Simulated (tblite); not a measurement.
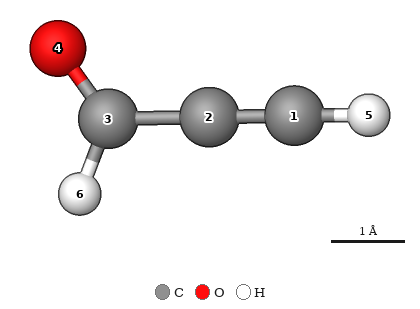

Figure 1. The input geometry (ball-and-stick view, seen at a tilt; atoms are numbered from 1 in the order of the input). Bond lengths as drawn: C–C 1.20 to 1.43 Å, C–H 1.05 to 1.11 Å and C–O 1.20 Å.

# Run report: C$_{3}$H$_{2}$O, molecular dynamics

- system: C$_{3}$H$_{2}$O (2-propynal), SMILES C#CC=O
- method: GFN2-xTB Langevin dynamics, gas phase (tblite 0.8.0)

**The input**
```
{"job": {"dt": 1.5, "steps": 8000, "equilibration": 400, "friction": 0.005, "h_mass": 4.0, "temperature": 500, "xc": "GFN2-xTB", "basis": "xTB", "kind": "md"}, "charge": 0, "multiplicity": 1}
C      1.527851    -0.034207    -0.422830
C      0.327989    -0.002610    -0.482930
C     -1.100144     0.036337    -0.557512
O     -1.740154     0.550058    -1.433686
H      2.576489    -0.068851    -0.360194
H     -1.579541    -0.472765     0.303695
```

The first line tells a small driver script what to run in tblite; the rest is the geometry in Å.

Machine: 1 CPU thread, shared host.

Launch command:
```bash
OMP_NUM_THREADS=1 python <driver script> task.json out
```

**The program's output**
```
t/fs     T/K   E - E0/eV
     0.0    447.5    -0.0000
   525.0    506.5     0.3537
  1050.0    640.6     0.1782
  1575.0    643.2     0.3382
  2100.0    308.8     0.4838
  2625.0    534.6     0.2262
  3150.0    392.5     0.1951
  3675.0    901.1     0.2176
  4200.0    696.3     0.4307
  4725.0    263.1     0.1912
  5250.0    466.5     0.2330
  5775.0    296.0     0.2956
  6300.0    501.6     0.2330
  6825.0    455.3     0.2594
  7350.0    488.1     0.3424
  7875.0    471.7     0.3071
  8400.0    499.4     0.5113
  8925.0    356.7     0.2801
  9450.0    442.0     0.1917
  9975.0    394.9     0.3759
 10500.0    868.9     0.1233
 11025.0    315.9     0.3416
 11550.0    298.0     0.1246
 12075.0    634.3     0.2001
 12600.0    311.6     0.3189
```

**Trajectory as extended XYZ (Å, eV, eV/Å), 16 of the 25 frames kept, from step=0 to step=8400**
```
6
Properties=species:S:1:pos:R:3:forces:R:3 step=0 time_fs=0.0 energy=-310.09954 temperature=447.5
C     1.5279   -0.0342   -0.4228   -0.0020  -0.0030   0.0010
C     0.3280   -0.0026   -0.4829    0.0000   0.0000  -0.0010
C    -1.1001    0.0363   -0.5575    0.0000   0.0000   0.0010
O    -1.7402    0.5501   -1.4337    0.0000   0.0000   0.0010
H     2.5765   -0.0689   -0.3602    0.0000   0.0020   0.0000
H    -1.5795   -0.4728    0.3037    0.0010   0.0010  -0.0020
6
Properties=species:S:1:pos:R:3:forces:R:3 step=700 time_fs=1050.0 energy=-309.92134 temperature=640.6
C    -0.2633    0.9953   -1.1238    0.7590   0.6620  -0.1190
C    -1.0042    0.0447   -1.1332   -0.7580   0.3620   0.5870
C    -2.0693   -0.9215   -1.0695    0.4090  -1.5090  -0.9700
O    -2.9182   -1.1355   -0.2395    0.8870   0.6240  -0.7100
H     0.4734    1.7974   -1.1822   -0.8320  -1.0100   0.0380
H    -1.9283   -1.6395   -2.0120   -0.4650   0.8710   1.1740
6
Properties=species:S:1:pos:R:3:forces:R:3 step=1050 time_fs=1575.0 energy=-309.76136 temperature=643.2
C    -1.6939    1.3934    0.7657   -0.6280  -3.6280   0.9770
C    -1.9951    0.1932    0.9491    1.4650   4.8380  -1.6480
C    -2.0555   -1.2148    0.8870   -0.4090   0.4240  -0.6460
O    -1.9927   -1.9372   -0.0718    0.0620   0.0650   0.2810
H    -1.3401    2.3855    0.9064   -0.3890  -0.2620  -0.1440
H    -2.2014   -1.4722    1.9114   -0.1010  -1.4360   1.1800
6
Properties=species:S:1:pos:R:3:forces:R:3 step=1750 time_fs=2625.0 energy=-309.87334 temperature=534.6
C    -2.4970    0.6195    1.6610   -0.3740   0.5960   0.9120
C    -3.3647    0.8421    2.5049    2.8420  -1.0250  -2.0810
C    -4.4424    1.0265    3.3848   -0.7830   0.1110   0.4110
O    -5.4148    1.6537    3.0793   -1.0060   0.8080  -0.5760
H    -1.6233    0.5439    0.9781   -1.5800   0.0330   1.0910
H    -4.4690    0.6011    4.3921    0.9000  -0.5230   0.2430
6
Properties=species:S:1:pos:R:3:forces:R:3 step=2100 time_fs=3150.0 energy=-309.90445 temperature=392.5
C    -3.9005    0.9838    4.9791    2.0420  -0.2260   0.6970
C    -4.9275    1.3791    4.5440   -1.4580   0.0480  -1.3100
C    -6.1867    1.6038    3.9466   -1.6840   0.1630   0.1510
O    -7.0150    2.3395    4.4227   -0.0790   0.5850   0.3160
H    -2.9246    0.8935    5.3455    0.1410  -0.2620   0.2340
H    -6.5524    1.0380    3.0625    1.0380  -0.3070  -0.0880
6
Properties=species:S:1:pos:R:3:forces:R:3 step=2800 time_fs=4200.0 energy=-309.66885 temperature=696.3
C    -2.0006    2.6733    5.5132   -0.4670  -0.3910  -0.1080
C    -2.3886    3.7399    5.1002    0.5120  -1.5970   0.0900
C    -2.9718    4.9938    4.8936   -3.0360  -0.9370   3.9030
O    -3.9563    5.2815    5.5913    1.0350  -0.1620  -1.5290
H    -1.8524    1.6641    5.8255    0.2960   0.5830  -0.1570
H    -2.4108    5.6870    4.4301    1.6610   2.5040  -2.1980
6
Properties=species:S:1:pos:R:3:forces:R:3 step=3500 time_fs=5250.0 energy=-309.86650 temperature=466.5
C    -2.0496    5.3238    3.6395   -1.3830   0.0570  -0.5570
C    -2.9371    5.3105    2.7914    0.5440  -0.2690   1.1150
C    -3.9623    5.2396    1.7337    1.5050   0.1950  -1.2410
O    -3.8998    5.9301    0.7283   -0.3120  -0.5160   1.3620
H    -1.3933    5.3480    4.5155   -0.6950  -0.0260  -1.3180
H    -4.6757    4.3707    1.7423    0.3420   0.5590   0.6390
6
Properties=species:S:1:pos:R:3:forces:R:3 step=3850 time_fs=5775.0 energy=-309.80395 temperature=296.0
C    -3.1481    5.9244    3.1996    0.5310   0.5210   0.2700
C    -4.1948    5.4511    2.8896   -1.7260  -0.9990  -0.6880
C    -5.1709    4.8792    1.9846    0.8600  -0.8760  -0.1860
O    -5.1585    5.2729    0.8514   -0.5200   0.3820  -0.4500
H    -2.3240    6.4514    3.5239    0.7480   0.2580   0.4560
H    -5.7059    3.9183    2.2089    0.1060   0.7140   0.5980
6
Properties=species:S:1:pos:R:3:forces:R:3 step=4550 time_fs=6825.0 energy=-309.84017 temperature=455.3
C    -6.5855    5.7789   -0.8332    0.3450   0.6910   2.3190
C    -6.2025    6.1822    0.2580   -1.3340   0.3660  -2.8200
C    -5.5929    6.9233    1.3066    0.0030   0.2440  -0.2850
O    -4.8404    6.3247    2.0145    0.8090   0.3480   1.2860
H    -7.1188    5.3425   -1.6169    0.1030  -0.2570  -0.3410
H    -5.7994    8.0636    1.3869    0.0750  -1.3910  -0.1590
6
Properties=species:S:1:pos:R:3:forces:R:3 step=4900 time_fs=7350.0 energy=-309.75715 temperature=488.1
C    -8.6993    4.1509    0.8618   -1.5740  -5.6330  -0.9180
C    -8.3282    5.2473    0.9822    1.8120   6.2200   0.2630
C    -7.8238    6.6436    1.2325    0.5310  -2.0560   0.1930
O    -7.3267    7.4432    0.5000   -0.5600  -0.1420  -0.7880
H    -8.9482    3.0985    0.6627    0.2290   1.4750   0.4080
H    -7.6796    6.7585    2.3028   -0.4370   0.1360   0.8410
6
Properties=species:S:1:pos:R:3:forces:R:3 step=5600 time_fs=8400.0 energy=-309.58828 temperature=499.4
C   -10.5496    2.6961    0.5559    1.9910   0.2950   3.0310
C    -9.9039    2.8011    1.6126   -2.3970  -2.0890  -1.3240
C    -9.6014    2.6150    3.0423    1.2090   2.5300  -0.3400
O    -9.5905    1.7255    3.8520   -0.3720   0.6120  -1.5080
H   -10.9876    2.7148   -0.3981    0.0810   0.2070  -0.1080
H    -9.2235    3.7300    3.3183   -0.5120  -1.5560   0.2490
6
Properties=species:S:1:pos:R:3:forces:R:3 step=6300 time_fs=9450.0 energy=-309.90787 temperature=442.0
C    -8.9811    2.5131    0.7940    0.4800   1.1930  -2.0080
C    -9.3390    1.7660    1.6379   -1.9620  -1.8820   2.7790
C    -9.7876    0.8507    2.7179    1.1400   0.6420  -0.4620
O   -10.7341    0.8304    3.4535    0.1390   0.4880  -0.7990
H    -8.7360    3.0410   -0.0903    0.1540   0.0410   0.3650
H    -8.9607    0.1283    2.8191    0.0490  -0.4810   0.1240
6
Properties=species:S:1:pos:R:3:forces:R:3 step=6650 time_fs=9975.0 energy=-309.72359 temperature=394.9
C    -8.8810    2.4207    2.0213    3.5670   1.5990   2.8480
C    -9.7658    2.3301    1.2559   -2.3290  -0.8510  -2.9140
C   -10.3192    1.8032    0.0408   -1.0340  -0.6200   0.4160
O   -11.2128    0.9942   -0.0562    0.7760   0.7470  -0.2530
H    -8.0892    2.8965    2.5712   -0.6340  -0.6910   0.1170
H    -9.7210    2.2208   -0.7956   -0.3450  -0.1840  -0.2150
6
Properties=species:S:1:pos:R:3:forces:R:3 step=7350 time_fs=11025.0 energy=-309.75791 temperature=315.9
C   -11.5972    3.1944   -0.8486   -0.0970  -0.7320   0.2940
C   -11.6195    3.9675    0.0799    0.3950   1.3010   1.2340
C   -11.4658    5.1354    1.0778    0.5160  -0.1160  -4.4670
O   -11.0171    6.1875    0.6462   -0.6610  -1.5610   1.3750
H   -11.6394    2.3013   -1.4664    0.0220   1.1260   0.4550
H   -11.8742    4.9178    2.0293   -0.1740  -0.0180   1.1080
6
Properties=species:S:1:pos:R:3:forces:R:3 step=7700 time_fs=11550.0 energy=-309.97490 temperature=298.0
C   -11.5038    4.0907    1.2029    1.0320  -0.8460   0.0180
C   -12.4374    4.8088    0.9773   -0.1290  -0.0460  -0.4140
C   -13.3360    5.8448    0.5972    0.8470   1.8160   0.9930
O   -12.9355    7.0026    0.5474   -0.7340  -1.2950  -0.3370
H   -10.6781    3.4118    1.3378   -0.7710   0.5150   0.0690
H   -14.3929    5.5849    0.5375   -0.2450  -0.1440  -0.3290
6
Properties=species:S:1:pos:R:3:forces:R:3 step=8400 time_fs=12600.0 energy=-309.78063 temperature=311.6
C   -13.5635    6.4224    1.3236   -0.4830   0.8490   2.3720
C   -13.4618    6.2908    0.1405    0.1050  -0.2370  -1.2640
C   -12.9547    6.2983   -1.2273   -1.6710  -0.5090   2.2370
O   -13.4368    5.9099   -2.2266   -0.8670  -0.6600  -1.4850
H   -13.7393    6.7062    2.3756    0.2060  -0.7020  -1.5230
H   -12.0418    6.7630   -1.1247    2.7110   1.2580  -0.3380
```

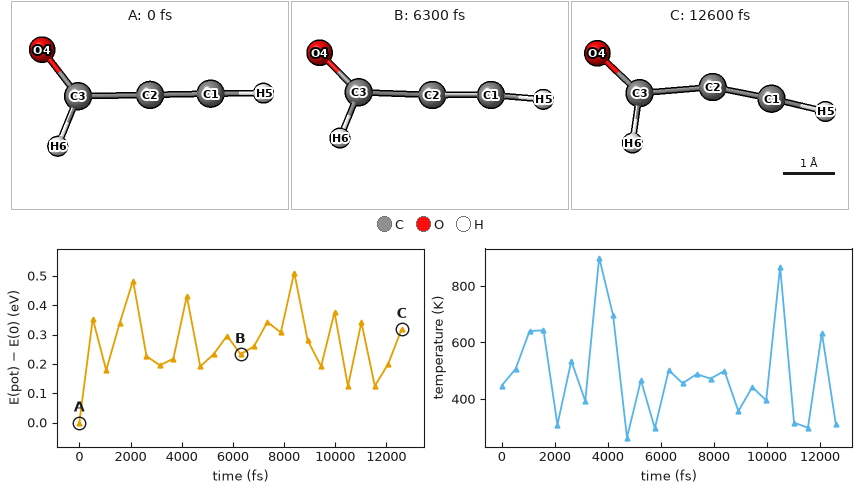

Figure 2. Frames of the molecular dynamics (ball-and-stick, seen at a tilt) above the curves, on which the letters mark them. The trajectory kept here has 25 frames over 12600 fs. The temperature starts at 448 K, ranges from 263 to 901 K and averages 464 K over the second half. The potential energy ends 0.319 eV above its first value. After an unweighted best fit of the last frame on the first, the root-mean-square displacement is 0.20 Å.

**Summary**

```json
{"quantity": "outcome", "value": "finished"}
{"quantity": "mean temperature over the second half", "value": "464 K"}
{"quantity": "trajectory", "value": "25 frames kept, 12600 fs"}
{"quantity": "wall time", "value": "13 s"}
{"quantity": "peak memory", "value": "0.37 GiB"}
```

Hardware: one thread of Arm Neoverse V2. The machine was shared with other jobs.
